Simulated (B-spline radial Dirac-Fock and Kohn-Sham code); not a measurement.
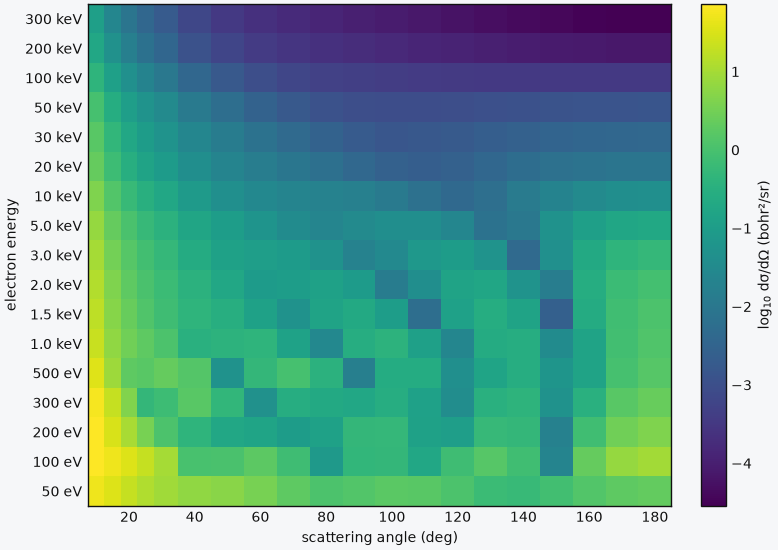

A map of the differential cross section for elastic electron scattering over angle and energy (one row an energy, not to scale). System: neutral flerovium. The calculation used Dirac partial waves in the static Dirac–Fock field with Furness–McCarthy exchange, no polarisation or absorption (a B-spline radial atomic code).

**At which energies and angles does the cross section have minima?**

The deepest dip lies at 1.50 keV and 150° (0.0024 bohr²/sr). Marked minima (at least 40 % below the values at larger angles) show at 50 eV (80° and 140°); 100 eV (40°, 80°, 110° and 150°); 200 eV (70°, 120° and 150°); 300 eV (25°, 60°, 90°, 120° and 150°); 500 eV (50°, 90°, 120° and 150°), and at further energies up to 30 keV; above that any minima are shallower. At 90° the cross section goes from 1.3 bohr²/sr at 50 eV to 1.1 × 10⁻⁴ at 300 keV. The model is rough under about 200 eV.
